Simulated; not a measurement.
# Calculations on SiNH4Cl and related structures

### Relaxation

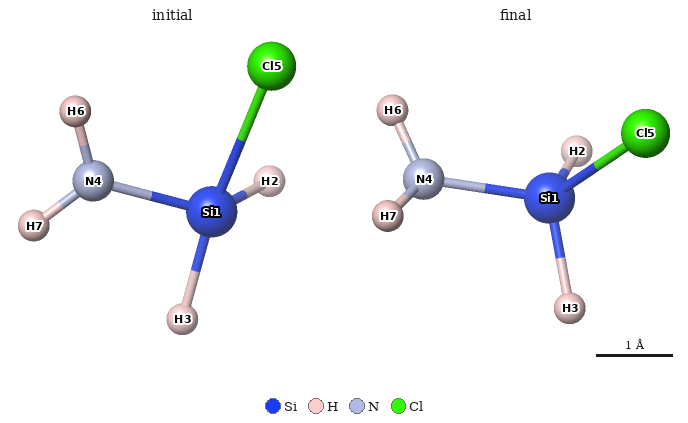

The structure of SiNH₄Cl before (left) and after (right) a relaxation, at one scale.

Style: ball-and-stick. Shown at a tilt.

It is one of the separated products of a reaction.

Level of theory: RKS PBE0-D4/def2-TZVP. Settings: force threshold 0.005 eV/Å; at most 200 steps.

### Describe what moved and what it gained.

The energy falls by 41.2 kcal/mol in 12 accepted moves (14 points after the start). The largest force component goes from 1.9 to 0.0021 eV/Å. The line search rejected the trial steps at points 9, 12 of the run, counted from 0. The largest move after the best rigid fit is that of Cl5, 1.01 Å. By element the largest moves are Cl 1.01 Å, H 0.89 Å, N 0.36 Å, Si 0.21 Å. Some distances before and after: Si1–Cl5 2.324 → 2.072 Å, Si1–H3 1.526 → 1.478 Å, Si1–H2 1.483 → 1.478 Å. Among the angles between lasting bonds that change: H3–Si1–Cl5 167.1° → 105.8°, N4–Si1–Cl5 88.5° → 115.3°, H2–Si1–N4 131.2° → 108.4°. Cost: 33 s on 4 threads of Intel Xeon @ 2.50GHz (shared host).

### Relaxation

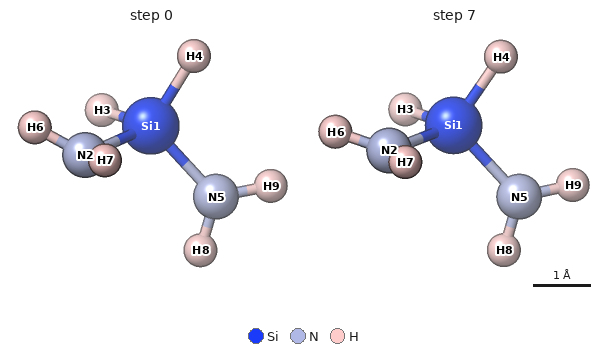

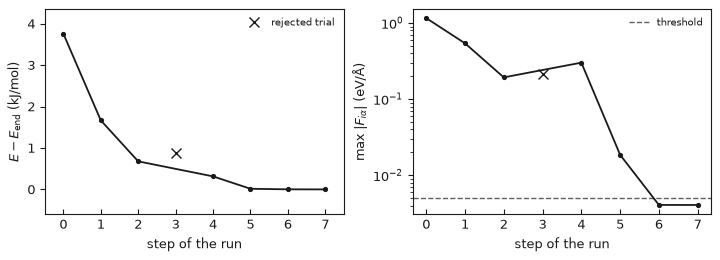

First and last geometry of a relaxation of SiN₂H₆, with the history of the run. A ball-and-stick model, seen at a tilt.

Method: RKS PBE0-D4/def2-TZVP.

The input:
```yaml
crystal:
  periodic: [false, false, false]
  atoms:
    - {symbol: Si, position_ang: [-0.837663, 0.439005, 0.285803]}
    - {symbol: N, position_ang: [-0.380493, -1.194672, -0.158008]}
    - {symbol: H, position_ang: [-1.505825, 0.936473, -0.946457]}
    - {symbol: H, position_ang: [-1.788575, 0.528539, 1.425823]}
    - {symbol: N, position_ang: [0.585476, 1.216743, 0.790387]}
    - {symbol: H, position_ang: [-1.039737, -1.709033, -0.727887]}
    - {symbol: H, position_ang: [-0.043739, -1.787915, 0.589833]}
    - {symbol: H, position_ang: [1.391000, 1.281177, 0.187170]}
    - {symbol: H, position_ang: [0.577230, 1.917763, 1.510257]}
basis:
  gaussian: {orbitals: def2-TZVP}
hamiltonian: {xc: pbe0, dispersion: d4}
relax: {f_tol: 0.005, max_steps: 200}
```

Launched with:
```bash
dft run in.yaml --threads 4 --pin off --events-out ev --progress --plain --max-ram 9574MiB
```

**What do the curves and the structures tell?**

It converged. After 6 accepted moves (7 points after the start) the energy has fallen by 3.76 kJ/mol. The largest force component goes from 1.2 to 0.0041 eV/Å. The line search rejected the trial step at point 3 of the run, counted from 0. The largest move after the best rigid fit is that of H6, 0.095 Å. By element the largest moves are H 0.095 Å, N 0.085 Å, Si 0.037 Å. Near-neighbour distances that change, for instance: Si1–N2 1.754 → 1.711 Å, Si1–N5 1.698 → 1.711 Å, N2–H6 1.012 → 1.006 Å, Si1–H3 1.487 → 1.493 Å. Bond angles that change, for instance: Si1–N2–H7 116.5° → 121.6°, Si1–N2–H6 116.5° → 120.5°, H4–Si1–N5 106.3° → 103.4°. The run took 23 s on 4 threads of Intel Xeon @ 2.50GHz (shared host).

```json
{"step": "0", "E − E(0), kJ/mol": "0.00", "largest force component, eV/Å": "1.1607", "note": ""}
{"step": "1", "E − E(0), kJ/mol": "-2.09", "largest force component, eV/Å": "0.5413", "note": ""}
{"step": "2", "E − E(0), kJ/mol": "-3.08", "largest force component, eV/Å": "0.1933", "note": ""}
{"step": "3", "E − E(0), kJ/mol": "-2.89", "largest force component, eV/Å": "0.2165", "note": "rejected"}
{"step": "4", "E − E(0), kJ/mol": "-3.44", "largest force component, eV/Å": "0.3016", "note": ""}
{"step": "5", "E − E(0), kJ/mol": "-3.74", "largest force component, eV/Å": "0.0186", "note": ""}
{"step": "6", "E − E(0), kJ/mol": "-3.76", "largest force component, eV/Å": "0.0041", "note": ""}
{"step": "7", "E − E(0), kJ/mol": "-3.76", "largest force component, eV/Å": "0.0041", "note": ""}
```

### Reaction

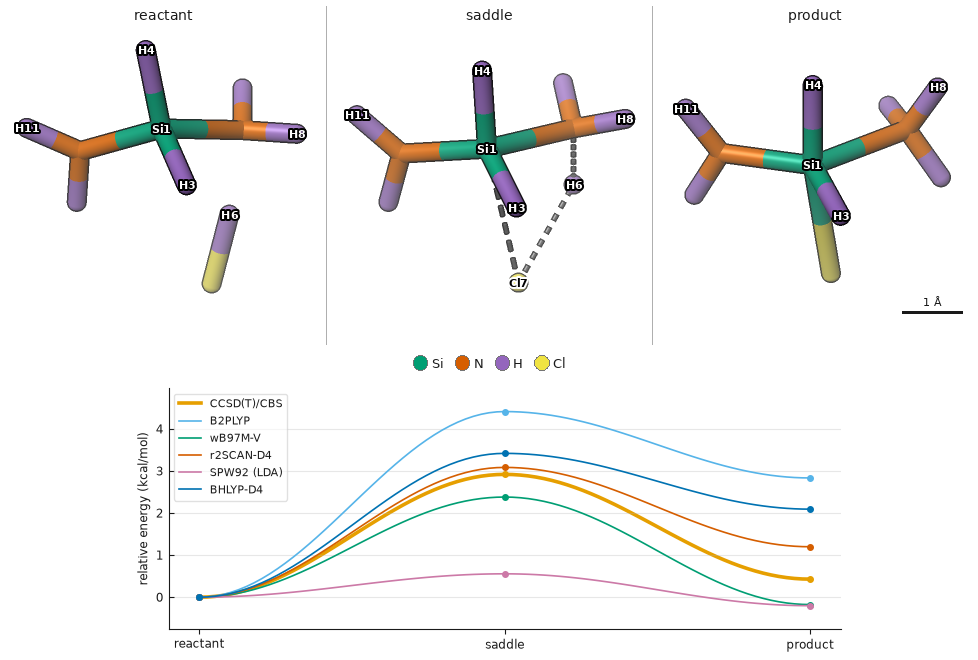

A reaction step of SiN₂H₇Cl, with its energy diagram. The picture is a stick view, seen at a tilt. Dashed sticks mark bonds that form or break.

Stationary points at PBE0-D4/def2-TZVP, single-point energies with CCSD(T)/CBS, B2PLYP, wB97M-V, r2SCAN-D4, SPW92 (LDA), BHLYP-D4 (def2-TZVPP where no basis is named). The energies are electronic, without zero-point or thermal terms, and both ends are the minima reached downhill from the saddle, with any fragments still in contact. CCSD(T)/CBS stands for a frozen-core estimate: MP2 correlation extrapolated from def2-TZVPP and def2-QZVPP, CCSD(T) minus MP2 from the smaller set.

Q: What happens, and what does it cost?

A: Counted by bonded pieces, the reactant holds HCl + SiH₆N₂ and the product holds SiH₇N₂Cl. From the reactant over the saddle to the product, bonds form: Cl–Si (3.77 → 2.85 → 2.32 Å), H–N (1.67 → 1.08 → 1.02 Å). A bond breaks: Cl–H (1.36 → 1.90 → 2.47 Å). The saddle has one imaginary mode, 109i cm⁻¹. With CCSD(T)/CBS the barrier is 2.9 kcal/mol from the reactant and 2.5 kcal/mol from the product, and the product lies 0.4 kcal/mol above the reactant.

```tsv
level	barrier from the reactant (kcal/mol)	barrier from the product (kcal/mol)	the product less the reactant (kcal/mol)
CCSD(T)/CBS	2.9	2.5	0.4
B2PLYP	4.4	1.6	2.8
wB97M-V	2.4	2.6	−0.2
r2SCAN-D4	3.1	1.9	1.2
SPW92 (LDA)	0.6	0.8	−0.2
BHLYP-D4	3.4	1.3	2.1
```

Against CCSD(T)/CBS, r2SCAN-D4 comes closest on the barrier from the reactant (+0.2 kcal/mol) and SPW92 (LDA) misses most (−2.4 kcal/mol).

### Path

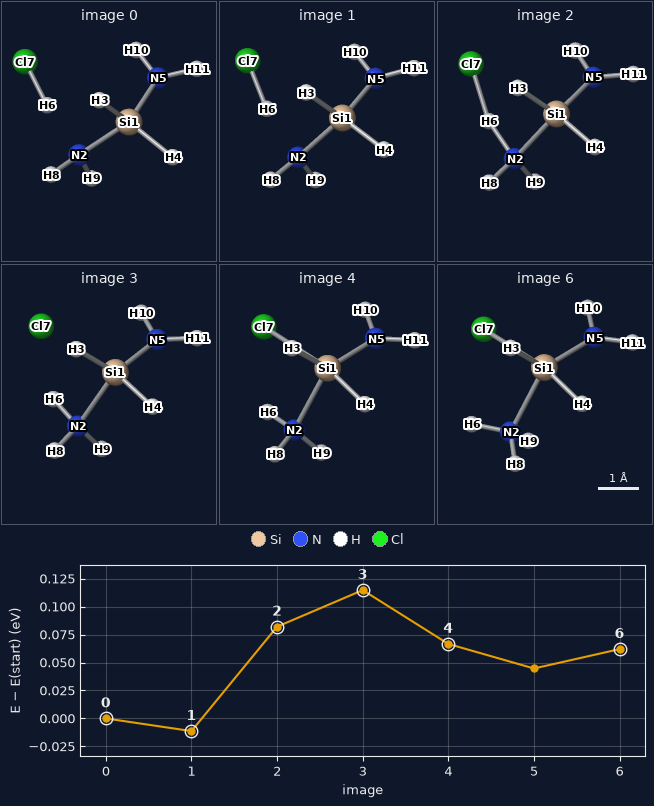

NEB run on SiN₂H₇Cl. Images are numbered from 0 (start) to 6 (end). The picture is a ball-and-stick view, seen at a tilt.

Theory: RKS PBE0-D4/def2-SVP.

Input
```yaml
crystal:
  periodic: [false, false, false]
  atoms:
    - {symbol: Si, position_ang: [-0.837663, 0.439005, 0.285803]}
    - {symbol: N, position_ang: [-0.380493, -1.194672, -0.158008]}
    - {symbol: H, position_ang: [-1.505825, 0.936473, -0.946457]}
    - {symbol: H, position_ang: [-1.788575, 0.528539, 1.425823]}
    - {symbol: N, position_ang: [0.585476, 1.216743, 0.790387]}
    - {symbol: H, position_ang: [0.970148, -0.967457, -1.114020]}
    - {symbol: Cl, position_ang: [2.072176, -0.660421, -1.842800]}
    - {symbol: H, position_ang: [-1.039737, -1.709033, -0.727887]}
    - {symbol: H, position_ang: [-0.043739, -1.787915, 0.589833]}
    - {symbol: H, position_ang: [1.391000, 1.281177, 0.187170]}
    - {symbol: H, position_ang: [0.577230, 1.917763, 1.510257]}
basis:
  gaussian: {orbitals: def2-SVP}
hamiltonian: {xc: pbe0, dispersion: d4}
neb:
  images: 5
  climbing: true
  max_iterations: 40
  initial_path: idpp
  final_atoms:
    - {symbol: Si, position_ang: [-0.336542, 0.502875, -0.183348]}
    - {symbol: N, position_ang: [-0.333002, -1.446956, -0.206440]}
    - {symbol: H, position_ang: [-1.119725, 0.942414, -1.363628]}
    - {symbol: H, position_ang: [-1.463396, 0.410257, 0.841829]}
    - {symbol: N, position_ang: [0.704310, 1.358403, 0.852092]}
    - {symbol: H, position_ang: [-0.028272, -1.761655, -1.125283]}
    - {symbol: Cl, position_ang: [1.466721, 0.148889, -1.606567]}
    - {symbol: H, position_ang: [-1.230682, -1.842891, 0.057136]}
    - {symbol: H, position_ang: [0.372025, -1.750905, 0.461165]}
    - {symbol: H, position_ang: [1.611125, 1.683899, 0.564663]}
    - {symbol: H, position_ang: [0.357437, 1.755871, 1.708482]}
```

Launched with:
```bash
dft run in.yaml --threads 4 --pin off --events-out ev --progress --plain --max-ram 9574MiB
```

Read off the barrier and say what moves.

Answer. Breaking: H6–Cl7 (1.36 → 1.87 at the top → 2.47 Å). Forming: N2–H6 (1.67 → 1.09 at the top → 1.02 Å), Si1–Cl7 (3.77 → 2.83 at the top → 2.32 Å). Relative to the start the highest point is image 3 at +0.115 eV and the end lies at +0.062 eV, but the profile dips to −0.011 eV at image 1 on the way, so an end point isn't at the bottom of its valley along this path. The band converged in 15 iterations. The largest component of the band force went from 3.2 to 0.02 eV/Å. The climbing image converged on the top of the path. The largest force component is 0.26 eV/Å at the start and 0.31 eV/Å at the end; unless such forces sit on atoms held in place, that end is no minimum, and the barrier measured from it can be far off.
